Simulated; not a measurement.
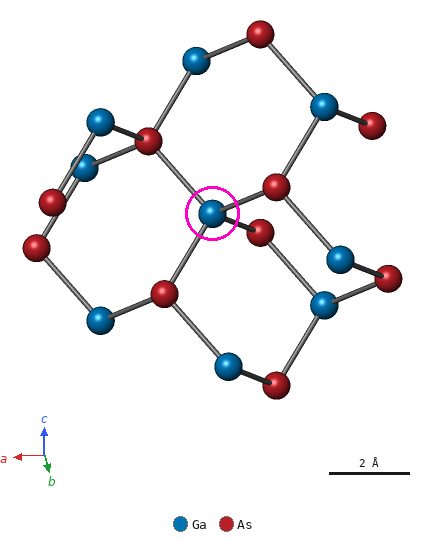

Perfect GaAs. A ball-and-stick model of the atoms within 5.4 Å of one point, in a slice 5.0 Å thick across the line of sight, seen from a free direction.

Computed with an electronic-structure code, DFT, PBEsol, PAW, plane waves. Settings: plane-wave cutoff 420 eV; k-point mesh 1 × 1 × 1; mesh shifted by (0.25, 0.25, 0.25); no spin polarisation. Fermi-Dirac smearing of 0.01 eV. A uniform background neutralises the charged cell. The axes drawn are those of the host's conventional cell.

A gallium atom is replaced by copper at the ringed place, in charge state −2. The supercell has 128 sites, and the atoms are relaxed at the host's cell.

Question: Predict the relaxed surroundings of the defect.

Answer: In the host the Ga atom has 4 As at 2.45 Å; the Cu atom ends with 4 As at 2.33 to 2.34 Å. Of the host's atoms, an arsenic atom moves furthest from its site, by 0.13 Å.

The relaxed defect, seen from the same direction:

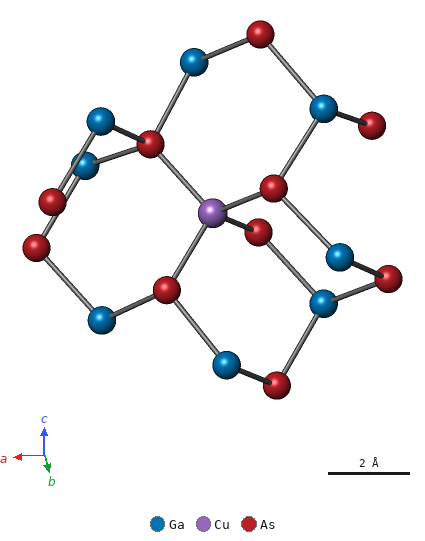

Limits of the set-up: the cell is charged, on a uniform background, and energies carry no finite-size correction.

Timing: the PBEsol relaxation behind this (128 atoms in its input) took 21 s of wall time on one NVIDIA GB300 GPU, with 8 threads of Arm Neoverse V2. Launch command: `dft run in.yaml --threads 8 --pin off --max-ram 118750MiB --runs-dir r --events-out ev --progress --plain --backend cuda --devices 0,`. The machine was shared, so the time is rough. The program was a development build.
